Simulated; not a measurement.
# CdW3: one candidate structure, part 3 of 3

Aim: relax CdW3 from this start, Ni3Sn (D0_19) type (P6_3/mmc, No. 194), and see where it ends.

DFT PBE, scalar-relativistic, plane waves, PAW. Earlier steps stand in the parts before.

## 4. The relaxation

File input.yaml:

```yaml
crystal:
  lattice:
    - [5.813348175, 0.0, 0.0]
    - [-2.9066740875, 5.0345072006, 0.0]
    - [0.0, 0.0, 4.6709673229]
  atoms:
    - { symbol: Cd, position: [0.3333333333, 0.6666666667, 0.25] }
    - { symbol: Cd, position: [0.6666666667, 0.3333333333, 0.75] }
    - { symbol: W, position: [0.8466546673, 0.6933093346, 0.25] }
    - { symbol: W, position: [0.1533453327, 0.8466546673, 0.75] }
    - { symbol: W, position: [0.3066906654, 0.1533453327, 0.25] }
    - { symbol: W, position: [0.1533453327, 0.3066906654, 0.75] }
    - { symbol: W, position: [0.8466546673, 0.1533453327, 0.25] }
    - { symbol: W, position: [0.6933093346, 0.8466546673, 0.75] }
basis:
  ecutwfc: 420
kpoints:
  mp_grid: { grid: [9, 9, 8] }
hamiltonian:
  xc: pbe
scf:
  occupations: { method: gaussian, width: 0.1 }
output:
  forces: true
  stress: true
  eigenvalues: true
  write_density: true
  write_potential: true
  elf: true
  volumetric_format: npy
relax:
  adjacent_minimum: "off"
  f_tol: 0.01
  max_steps: 80
  cell: { stress_tol: 0.05 }
```

Run with:

```bash
> dft run input.yaml --threads 1 --pin off --max-ram 2560MiB --backend cpu --events-out ev --progress --plain --runs-dir out
```

What it wrote:

```text
Warning: RAYON_NUM_THREADS=1 ignored (pool sized by the plan → 1); use --threads N
Engine: dft, aarch64-unknown-linux-gnu
Pseudopotentials: kind: paw
Pseudopotential: Cd, paw, valence charge 20, recommended cutoff 420 eV (normal), Cd.paw
Pseudopotential: W, paw, valence charge 14, recommended cutoff 420 eV (normal), W.paw
Functional definition: PBE
  parameter kappa = 0.804
  parameter beta = 0.06672455060314922
  exchange = pbe_x(kappa = kappa, mu = beta*pi^2/3)
  correlation = pbe_c(beta = beta)
Crystal: 8 atoms, lattice volume = 136.707 Å³
Basis set: ecut = 420 eV, 2691 PW (Γ), exchange–correlation on 80×80×64 points (8 copies of the dense FFT grid, shifted against one another)
Bands: 75, of which v1, the nominal top of the filled ones, is band 62 counted from 1 (61 counted from 0)
Symmetry: 24 space group operations
Space group: P63/mmc (ITA 194), of the structure as read, at distance tolerance 5.2e-5 Å
k-points: 60 of 648
Non-local potential: Cd, projectors of the file, l = 0: 3, l = 1: 2, l = 2: 2, l = 3: 1
Non-local potential: W, projectors of the file, l = 0: 3, l = 1: 2, l = 2: 2, l = 3: 1
PAW form: soft (Blöchl's): semilocal exchange-correlation on the pseudo side does not see the compensation charge
PAW one-centre angular grid: Cd, 590 points (default); XC on 64 Gauss nodes
PAW one-centre angular grid: W, 590 points (default); XC on 64 Gauss nodes
Initial density: superposition of atomic densities (neutral atoms: chi_scale 0, normalization atom), corrected by the library's trained network
Initial wavefunctions: pseudopotential atomic-orbital guess
Functional: x = pbe(κ = 0.804, μ = 0.2195149727645171), c = pbe(β = 0.06672455060314922)
SCF iter   1: F=—  HF=-78813.810652 eV  |F-HF|=—  |Δ(HF+E_count)|=         —  Δρ=9.08e-3  dr2=1.92e-1  ethr=1.77e-3  ⟨swp⟩=5.1  Hψ=14445  notcnv=0
preconditioner: auto → Kerker (q_TF=auto, 2.684 Å⁻¹)  [metal: Δε(μ)=0.031 eV  Ē_g=6.912 eV  σ=0.100 eV  W_gap=0.17  n_scr=44 (ndim 8)  ℏωp=24.6 eV  f_vac=0.000  D(μ)=4.94/eV (n_scr^D=44)]
SCF iter   2: F=—  HF=-78813.787200 eV  |F-HF|=—  |Δ(HF+E_count)|=   2.35e-2  Δρ=5.35e-3  dr2=8.14e-2  ethr=1.55e-4  ⟨swp⟩=1.0  Hψ=5220  notcnv=0
SCF iter   3: F=—  HF=-78813.770073 eV  |F-HF|=—  |Δ(HF+E_count)|=   1.71e-2  Δρ=6.91e-4  dr2=6.45e-4  ethr=6.56e-5  ⟨swp⟩=2.0  Hψ=5362  notcnv=0
SCF iter   4: F=—  HF=-78813.769998 eV  |F-HF|=—  |Δ(HF+E_count)|=   7.45e-5  Δρ=1.85e-4  dr2=7.60e-5  ethr=5.20e-7  ⟨swp⟩=2.2  Hψ=6019  notcnv=0
SCF iter   5: F=—  HF=-78813.769918 eV  |F-HF|=—  |Δ(HF+E_count)|=   8.07e-5  Δρ=5.59e-5  dr2=4.46e-6  ethr=6.13e-8  ⟨swp⟩=2.0  Hψ=6037  notcnv=0  defer=41
SCF iter   6: F=—  HF=-78813.769917 eV  |F-HF|=—  |Δ(HF+E_count)|=   7.70e-7  Δρ=1.48e-5  dr2=2.65e-7  ethr=3.60e-9  ⟨swp⟩=2.0  Hψ=7424  notcnv=0  defer=41
SCF iter   7: F=-78813.769917 eV  HF=-78813.769917 eV  |F-HF|=2.65e-9  |Δ(HF+E_count)|=   2.39e-8  Δρ=2.39e-6  dr2=8.03e-9  ethr=8.06e-11  ⟨swp⟩=12.9  Hψ=28973  notcnv=0
SCF 1 converged in 7 iterations: F = -78813.769917 eV  dr2 = 8.03e-9
relax step   1: F+E_penalty+E_count = -78813.76991700 eV  Δ(F+E_penalty+E_count) = +0.000e0 eV  max|allowed force component| = 2.958e-2 eV/Å  Δτ_max = 0.0000 Å  P = +0.341 GPa  Ω = 136.707 Å³  (7 SCF iters, dr2 threshold 1.00e-7 eV, accepted)
Crystal: 8 atoms, lattice volume = 138.175 Å³
Initial density: handed on by an earlier stage of this run
Initial wavefunctions: those handed on with the density
iter 1 solved again at ethr=1.78e-6 eV; its pass at ethr=3.10e-3 eV (dr2=2.21e-3 eV) is discarded
SCF iter   1: F=—  HF=-78813.766777 eV  |F-HF|=—  |Δ(HF+E_count)|=         —  Δρ=1.47e-3  dr2=2.14e-3  ethr=1.78e-6  ⟨swp⟩=2.5  Hψ=20423  notcnv=0
preconditioner: auto → Kerker (q_TF=auto, 2.680 Å⁻¹)  [metal: Δε(μ)=0.010 eV  Ē_g=6.911 eV  σ=0.100 eV  W_gap=0.06  n_scr=44 (ndim 8)  ℏωp=24.5 eV  f_vac=0.000  D(μ)=5.08/eV (n_scr^D=44)]
SCF iter   2: F=—  HF=-78813.766460 eV  |F-HF|=—  |Δ(HF+E_count)|=   3.17e-4  Δρ=7.76e-4  dr2=6.79e-4  ethr=1.73e-6  ⟨swp⟩=2.0  Hψ=5071  notcnv=0
SCF iter   3: F=—  HF=-78813.766323 eV  |F-HF|=—  |Δ(HF+E_count)|=   1.37e-4  Δρ=1.38e-4  dr2=4.69e-5  ethr=5.47e-7  ⟨swp⟩=2.0  Hψ=6109  notcnv=0
SCF iter   4: F=—  HF=-78813.766246 eV  |F-HF|=—  |Δ(HF+E_count)|=   7.74e-5  Δρ=4.41e-5  dr2=2.11e-6  ethr=3.79e-8  ⟨swp⟩=2.0  Hψ=6297  notcnv=0
iter 5 did not close the SCF: its close was put off for the readings that it lacked (scf_convergence_deferred on its scf_iter line)
SCF iter   5: F=-78813.766245 eV  HF=-78813.766245 eV  |F-HF|=1.00e-8  |Δ(HF+E_count)|=   3.27e-7  Δρ=7.35e-6  dr2=4.93e-8  ethr=1.70e-9  ⟨swp⟩=2.0  Hψ=6290  notcnv=0
SCF iter   6: F=-78813.766245 eV  HF=-78813.766245 eV  |F-HF|=4.66e-10  |Δ(HF+E_count)|=   1.30e-9  Δρ=1.27e-6  dr2=2.14e-9  ethr=3.97e-11  ⟨swp⟩=6.2  Hψ=26060  notcnv=0
SCF 2 converged in 6 iterations: F = -78813.766245 eV  dr2 = 2.14e-9
relax step   2: F+E_penalty+E_count = -78813.76624521 eV  Δ(F+E_penalty+E_count) = +3.672e-3 eV  max|allowed force component| = 9.267e-3 eV/Å  Δτ_max = 0.0096 Å  P = -1.135 GPa  Ω = 138.175 Å³  energy of the carried Pulay correction = -6.053e-4 eV  (6 SCF iters, dr2 threshold 5.98e-7 eV, rejected (line search))
Crystal: 8 atoms, lattice volume = 137.068 Å³
iter 1 solved again at ethr=3.27e-7 eV; its pass at ethr=3.10e-3 eV (dr2=4.05e-4 eV) is discarded
SCF iter   1: F=—  HF=-78813.770856 eV  |F-HF|=—  |Δ(HF+E_count)|=         —  Δρ=7.25e-4  dr2=6.08e-4  ethr=3.27e-7  ⟨swp⟩=3.0  Hψ=19751  notcnv=0
preconditioner: auto → Kerker (q_TF=auto, 2.683 Å⁻¹)  [metal: Δε(μ)=0.010 eV  Ē_g=6.934 eV  σ=0.100 eV  W_gap=0.05  n_scr=44 (ndim 8)  ℏωp=24.6 eV  f_vac=0.000  D(μ)=4.95/eV (n_scr^D=44)]
SCF iter   2: F=—  HF=-78813.770739 eV  |F-HF|=—  |Δ(HF+E_count)|=   1.18e-4  Δρ=3.48e-4  dr2=1.49e-4  ethr=3.27e-7  ⟨swp⟩=2.0  Hψ=5189  notcnv=0
SCF iter   3: F=—  HF=-78813.770702 eV  |F-HF|=—  |Δ(HF+E_count)|=   3.67e-5  Δρ=8.71e-5  dr2=1.43e-5  ethr=1.21e-7  ⟨swp⟩=2.0  Hψ=5636  notcnv=0
SCF iter   4: F=—  HF=-78813.770626 eV  |F-HF|=—  |Δ(HF+E_count)|=   7.54e-5  Δρ=2.37e-5  dr2=5.95e-7  ethr=1.16e-8  ⟨swp⟩=2.0  Hψ=6258  notcnv=0
SCF iter   5: F=—  HF=-78813.770635 eV  |F-HF|=—  |Δ(HF+E_count)|=   8.81e-6  Δρ=3.71e-6  dr2=1.76e-8  ethr=4.80e-10  ⟨swp⟩=2.0  Hψ=8176  notcnv=0
SCF iter   6: F=—  HF=-78813.770635 eV  |F-HF|=—  |Δ(HF+E_count)|=  9.60e-10  Δρ=5.36e-7  dr2=5.19e-10  ethr=1.42e-11  ⟨swp⟩=2.0  Hψ=6301  notcnv=0
SCF iter   7: F=-78813.770635 eV  HF=-78813.770635 eV  |F-HF|=1.46e-11  |Δ(HF+E_count)|=  2.91e-11  Δρ=1.18e-7  dr2=1.75e-11  ethr=1.00e-12  ⟨swp⟩=6.5  Hψ=20899  notcnv=0
SCF 3 converged in 7 iterations: F = -78813.770635 eV  dr2 = 1.75e-11
relax step   3: F+E_penalty+E_count = -78813.77063519 eV  Δ(F+E_penalty+E_count) = -7.182e-4 eV  max|allowed force component| = 3.940e-2 eV/Å  Δτ_max = 0.0057 Å  P = +0.279 GPa  Ω = 137.068 Å³  energy of the carried Pulay correction = -1.496e-4 eV  (7 SCF iters, accepted)
[... 12 lines left out ...]
relax step   4: F+E_penalty+E_count = -78813.77088097 eV  Δ(F+E_penalty+E_count) = -2.458e-4 eV  max|allowed force component| = 3.811e-3 eV/Å  Δτ_max = 0.0018 Å  P = -0.078 GPa  Ω = 137.185 Å³  energy of the carried Pulay correction = -1.978e-4 eV  (6 SCF iters, dr2 threshold 3.40e-7 eV, accepted)
[... 12 lines left out ...]
relax step   5: F+E_penalty+E_count = -78813.77091230 eV  Δ(F+E_penalty+E_count) = -3.133e-5 eV  max|allowed force component| = 1.324e-4 eV/Å  Δτ_max = 0.0000 Å  P = -0.001 GPa  Ω = 137.138 Å³  energy of the carried Pulay correction = -1.784e-4 eV  (6 SCF iters, accepted)
Initial wavefunctions: pseudopotential atomic-orbital guess (no wavefunctions were taken with the density)
iter 1 solved again at ethr=1.39e-7 eV; its pass at ethr=3.10e-3 eV (dr2=1.73e-4 eV) is discarded
SCF iter   1: F=—  HF=-78813.771140 eV  |F-HF|=—  |Δ(HF+E_count)|=         —  Δρ=5.23e-5  dr2=9.27e-8  ethr=1.39e-7  ⟨swp⟩=3.0  Hψ=24396  notcnv=0
preconditioner: auto → Kerker (q_TF=auto, 2.683 Å⁻¹)  [metal: Δε(μ)=0.005 eV  Ē_g=6.935 eV  σ=0.100 eV  W_gap=0.03  n_scr=44 (ndim 8)  ℏωp=24.6 eV  f_vac=0.000  D(μ)=4.91/eV (n_scr^D=44)]
SCF iter   2: F=—  HF=-78813.771077 eV  |F-HF|=—  |Δ(HF+E_count)|=   6.28e-5  Δρ=2.67e-5  dr2=2.50e-8  ethr=7.48e-11  ⟨swp⟩=3.0  Hψ=9122  notcnv=0
SCF iter   3: F=—  HF=-78813.771079 eV  |F-HF|=—  |Δ(HF+E_count)|=   2.10e-6  Δρ=1.05e-6  dr2=1.59e-10  ethr=2.02e-11  ⟨swp⟩=1.0  Hψ=4500  notcnv=0
iter 4 did not close the SCF: its close was put off for the readings that it lacked (scf_convergence_deferred on its scf_iter line)
SCF iter   4: F=-78813.771079 eV  HF=-78813.771079 eV  |F-HF|=1.46e-11  |Δ(HF+E_count)|=   2.33e-9  Δρ=2.04e-7  dr2=2.56e-11  ethr=1.00e-12  ⟨swp⟩=1.0  Hψ=4501  notcnv=0
iter 5 did not close the SCF: its close was put off for the readings that it lacked (scf_convergence_deferred on its scf_iter line)
SCF iter   5: F=-78813.771079 eV  HF=-78813.771079 eV  |F-HF|=0.00e0  |Δ(HF+E_count)|=    0.00e0  Δρ=4.50e-8  dr2=1.90e-12  ethr=1.00e-12  ⟨swp⟩=1.0  Hψ=4500  notcnv=0
iter 6 did not close the SCF: its close was put off for the readings that it lacked (scf_convergence_deferred on its scf_iter line)
SCF iter   6: F=-78813.771079 eV  HF=-78813.771079 eV  |F-HF|=2.91e-11  |Δ(HF+E_count)|=    0.00e0  Δρ=8.70e-9  dr2=1.35e-13  ethr=1.00e-12  ⟨swp⟩=1.0  Hψ=4500  notcnv=0
iter 7 did not close the SCF: its close was put off for the readings that it lacked (scf_convergence_deferred on its scf_iter line)
SCF iter   7: F=-78813.771079 eV  HF=-78813.771079 eV  |F-HF|=0.00e0  |Δ(HF+E_count)|=    0.00e0  Δρ=1.82e-9  dr2=5.03e-15  ethr=1.00e-12  ⟨swp⟩=1.0  Hψ=4500  notcnv=0
SCF iter   8: F=-78813.771079 eV  HF=-78813.771079 eV  |F-HF|=0.00e0  |Δ(HF+E_count)|=  1.46e-11  Δρ=4.82e-10  dr2=4.87e-16  ethr=1.00e-12  ⟨swp⟩=3.0  Hψ=12418  notcnv=0
SCF 6 converged in 8 iterations: F = -78813.771079 eV  dr2 = 4.87e-16
relax step   6: F+E_penalty+E_count = -78813.77107931 eV  Δ(F+E_penalty+E_count) = -1.670e-4 eV  max|allowed force component| = 1.134e-4 eV/Å  Δτ_max = 0.0000 Å  P = -0.001 GPa  Ω = 137.138 Å³  stress off target by 3.38e-3 GPa  SCF on the basis re-selected at this cell (its energy is not comparable with the rows above)  (8 SCF iters)
basis re-selected at this cell: Δ(F+E_penalty+E_count) = -1.670e-4 eV, ΔP = -0.000 GPa vs the last step (what re-selecting the basis moved, of the pressure what is left beyond the Pulay correction that the steps carried, after the strain that the cell walked since its last selection, with what the two solves' SCF thresholds leave and, on support functions, any second-order correction that the steps lacked; it is no measure of the basis error at this ecutwfc). This SCF's stress stands 3.38e-3 GPa from its target on what of the cell is left free (relax.cell.stress_tol is 5.00e-2 GPa) and its largest allowed force component is 1.13e-4 eV/Å (relax.f_tol is 1.00e-2 eV/Å): within both
SCF converged after 8 iterations
Free energy (F): -78813.771079 eV
Harris-Foulkes:  -78813.771079 eV  (|F-HF|=0.00e0)
Internal energy: -78813.746533 eV  (E = F + TS)
E sigma→0 (E₀):  -78813.758806 eV
Entropy (-TS):   -0.024546 eV (-3.068 meV/atom)
Fermi energy:    19.936775 eV
--- Per-component energies (eV) ---
  E_band       = -1236.924915
  E_kinetic    = 3702.899048
  E_local      = -9500.999064  (includes V_loc(G=0)·N_el)
  E_nonlocal   = 69.292019
  E_hartree    = 4092.347757
  E_xc         = -1954.555170
  E_vxc        = -1875.804378  (∫ρ·V_xc dr)
  E_paw        = -59534.001939  (= ΣΔE_a)
  E_vpaw       = -1817.007713  (= ΣTr[D̂ρ^β])
  E_aug_tail   = -0.000341  (compensation charges beyond the density's cutoff)
  E_ewald      = -15688.728844
  E_smearing   = -0.024546  (= −TS)
  E_closure    = 0.000000  (closes the sum)
  Σ components = -78813.771079   (vs F -78813.771079, Δ=0.00e0)
--- Forces (eV/Å), atoms counted from 1 ---
  atom   1  Cd     0.00000000     0.00000000     0.00000000
  atom   2  Cd     0.00000000    -0.00000000     0.00000000
  atom   3  W      0.00000000    -0.00011344     0.00000000
  atom   4  W      0.00009824    -0.00005672     0.00000000
  atom   5  W      0.00009824     0.00005672     0.00000000
  atom   6  W     -0.00000000     0.00011344    -0.00000000
  atom   7  W     -0.00009824     0.00005672    -0.00000000
  atom   8  W     -0.00009824    -0.00005672    -0.00000000
  max |Σ_I F_I| component: 1.39e-17 eV/Å
--- Stress (GPa, compression-positive) ---
        0.000466       0.000000       0.000000
        0.000000       0.000466       0.000000
        0.000000       0.000000      -0.003375
  P = ⅓ Tr σ = -0.0008 GPa (-0.008 kbar)
--- Band table (eV; the first three rows and the last of 60) ---
  k-point 0: bands = ["-82.7173", "-82.7173", "-53.7843", "-53.6948", "-53.6948", "-53.6930", "-53.6497", "-53.6497", "-43.7569", "-43.7569", "-43.7565", "-43.7565", "-43.7426", "-43.7422", "-18.5481", "-18.4782", "-18.3362", "-18.2484", "-18.2484", "-18.1832", "-18.1832", "-18.1282", "-18.1282", "-17.9301", "-17.6588", "-17.6588", "-17.6485", "-17.5851", "-17.5851", "-17.5794", "-17.5794", "-17.5132", "10.8054", "10.9751", "10.9982", "10.9982", "11.0679", "11.0679", "11.1172", "11.1172", "11.1675", "11.3873", "11.3873", "14.3210", "15.3092", "15.9159", "16.1209", "16.1726", "16.1726", "16.8825", "16.8825", "17.8756", "17.8756", "17.9808", "17.9808", "18.2398", "18.9233", "19.1297", "19.3044", "19.3044", "19.5598", "19.5598", "19.7607", "21.9777", "21.9777", "21.9783", "21.9783", "22.2127", "22.2127", "22.7418", "22.8229", "22.8229", "23.5823", "24.3964", "25.0641"]
  k-point 1: bands = ["-82.7173", "-82.7173", "-53.7808", "-53.6965", "-53.6931", "-53.6931", "-53.6514", "-53.6514", "-43.7568", "-43.7568", "-43.7565", "-43.7565", "-43.7426", "-43.7423", "-18.5450", "-18.4798", "-18.3072", "-18.3051", "-18.3051", "-18.2071", "-18.2071", "-18.0492", "-18.0492", "-17.9196", "-17.6595", "-17.6587", "-17.6587", "-17.5807", "-17.5807", "-17.5804", "-17.5804", "-17.5465", "10.9349", "10.9897", "11.0009", "11.0009", "11.0019", "11.0019", "11.1797", "11.1797", "11.2094", "11.3759", "11.3759", "14.1083", "15.7261", "15.7396", "15.9400", "16.2212", "16.2212", "16.9098", "16.9098", "17.6271", "17.6271", "17.8236", "18.0269", "18.0269", "19.0736", "19.4661", "19.5148", "19.5148", "19.6600", "19.6600", "19.7938", "21.6499", "21.6499", "21.9081", "21.9081", "22.4362", "22.4362", "22.5137", "22.7002", "22.7002", "23.5313", "24.3933", "24.7426"]
  k-point 2: bands = ["-82.7173", "-82.7173", "-53.7710", "-53.7065", "-53.6882", "-53.6882", "-53.6563", "-53.6563", "-43.7568", "-43.7568", "-43.7566", "-43.7566", "-43.7425", "-43.7423", "-18.5363", "-18.4859", "-18.3660", "-18.3660", "-18.2649", "-18.2649", "-18.2231", "-17.9256", "-17.9256", "-17.8898", "-17.6907", "-17.6611", "-17.6611", "-17.6406", "-17.5837", "-17.5837", "-17.5750", "-17.5750", "10.9399", "10.9399", "11.0052", "11.0052", "11.0293", "11.1001", "11.2380", "11.2380", "11.3455", "11.3455", "11.5342", "13.8565", "15.2789", "15.3916", "16.3310", "16.3310", "16.5407", "16.8974", "16.8974", "17.3755", "17.3755", "17.4924", "18.1094", "18.1094", "18.9482", "19.4389", "19.4389", "19.5186", "20.1395", "20.1395", "20.7100", "21.4414", "21.4414", "21.6841", "21.6841", "21.9331", "22.4872", "22.4872", "22.6465", "22.6465", "23.3558", "23.5875", "24.5236"]
  k-point 59: bands = ["-82.7173", "-82.7173", "-53.7320", "-53.7320", "-53.6792", "-53.6792", "-53.6723", "-53.6723", "-43.7566", "-43.7566", "-43.7566", "-43.7566", "-43.7424", "-43.7424", "-18.4073", "-18.4073", "-18.3524", "-18.3524", "-18.3374", "-18.3374", "-17.9078", "-17.9078", "-17.8402", "-17.8402", "-17.7578", "-17.7578", "-17.7163", "-17.7163", "-17.6726", "-17.6726", "-17.6401", "-17.6401", "11.1529", "11.1529", "11.1948", "11.1948", "11.2481", "11.2481", "11.2595", "11.2595", "11.2954", "11.2954", "14.7167", "14.7167", "14.8737", "14.8737", "15.4074", "15.4074", "16.4452", "16.4452", "17.0435", "17.0435", "17.5663", "17.5663", "18.1290", "18.1290", "18.2422", "18.2422", "18.4304", "18.4304", "19.6273", "19.6273", "20.1389", "20.1389", "21.7248", "21.7248", "21.9721", "21.9721", "22.3135", "22.3135", "22.3993", "22.3993", "22.6922", "22.6922", "23.9707"]
--- Relaxed structure (5 steps of the walk, 4 accepted, 1 SCFs on fresh bases) ---
  F+E_penalty+E_count = -78813.77107931 eV   max|allowed force component| = 1.134e-4 eV/Å   (the final SCF, on the basis selected at the relaxed cell)
  cell:  # Å, volume = 137.1380 Å³
    - [5.825171010400284, -1.4523196204425325e-33, -1.2044135310578048e-19]
    - [-2.912585505200142, 5.044746076395313, 6.0220676552891e-20]
    - [-9.677342690430212e-20, 6.985174544579326e-34, 4.666697737716995]
  atoms:
    - { symbol: Cd, position: [0.33333333333333326, 0.6666666666666665, 0.24999999999999997] }
    - { symbol: Cd, position: [0.6666666666666666, 0.33333333333333326, 0.7499999999999999] }
    - { symbol: W, position: [0.8470464545988219, 0.694092909197644, 0.24999999999999997] }
    - { symbol: W, position: [0.15295354540117795, 0.847046454598822, 0.7499999999999999] }
    - { symbol: W, position: [0.30590709080235584, 0.15295354540117792, 0.24999999999999997] }
    - { symbol: W, position: [0.15295354540117792, 0.30590709080235584, 0.7499999999999999] }
    - { symbol: W, position: [0.8470464545988221, 0.15295354540117792, 0.24999999999999997] }
    - { symbol: W, position: [0.694092909197644, 0.847046454598822, 0.7499999999999999] }
```

Run time: 4.9 min. Hardware: 1 thread of an Arm CPU, shared host; peak memory 0.71 GiB.

Step by step:

| step | energy from step 1 (eV/cell) | largest force component (eV/Å) | pressure (GPa) | volume (Å³) |
| --- | --- | --- | --- | --- |
| 1 | 0.0000 | 0.0296 | 0.34 | 136.71 |
| 2 | 0.0037 | 0.0093 | -1.13 | 138.18 |
| 3 | -0.0007 | 0.0394 | 0.28 | 137.07 |
| 4 | -0.0010 | 0.0038 | -0.08 | 137.18 |
| 5 | -0.0010 | 0.0001 | 0.00 | 137.14 |
| 6 | -0.0012 | 0.0001 | 0.00 | 137.14 |

Step 1 is the start. Step 6 repeats the geometry before it on a plane-wave basis chosen anew for that cell, so its energy need not be comparable with the rows above. Step 2 was tried and not accepted.

|  | before | after | change |
| --- | --- | --- | --- |
| a (Å) | 5.813 | 5.825 | +0.2 % |
| b (Å) | 5.813 | 5.825 | +0.2 % |
| c (Å) | 4.671 | 4.667 | -0.1 % |
| volume (Å³/atom) | 17.09 | 17.14 | +0.3 % |
| shortest distance (Å) | 2.674 | 2.673 | -0.1 % |
| space group (0.01 Å) | P6_3/mmc | P6_3/mmc | same |

Forces and stress were held to the start's 24 operations: a distortion of lower symmetry was not tested.

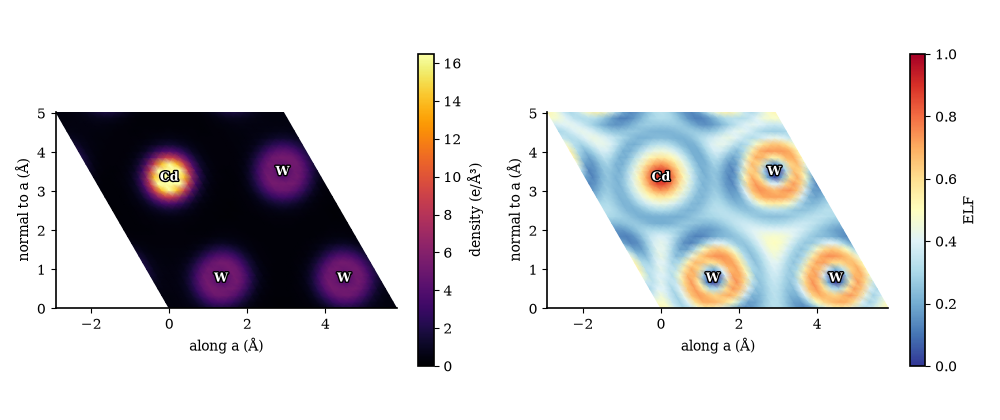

Density (left) and ELF (right) in a lattice plane of the grid's cell (edges 5.83 and 5.83 Å, at 0.250 of the third edge), which holds Cd and W. Only atoms in the plane are labelled; the density scale stops at 16.48 e/Å³. Both are smooth fields of the valence electrons: close to the nuclei they are not physical.

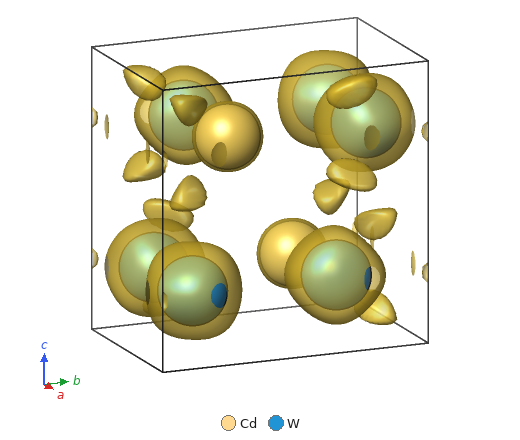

Surface of ELF = 0.51, drawn in one cell.

The highest ELF values outside the cores: 0.57 between the atoms, 1.6 Å from W.

## 5. Results

This closing draws on all 3 parts. Changes of volume or cell count from the first structure of part 1.

Formation energies count from the elements, computed with the same settings in runs not shown here.

| quantity | value |
| --- | --- |
| cell | a = 5.825 Å, b = 5.825 Å, c = 4.667 Å, α = 90.00°, β = 90.00°, γ = 120.00° |
| space group | P6_3/mmc (No. 194) |
| volume | 17.14 Å³/atom |
| gap on the mesh | none (metal) |
| formation energy from the elements | +0.512 eV/atom |

What this shows: The space group stayed P6_3/mmc, and from the first guess the volume went from 18.23 to 17.14 Å³/atom. The formation energy of +0.51 eV/atom is positive, so the elements lie lower than this structure; another structure of the compound can lie lower. The runs treat W without spin-orbit coupling.
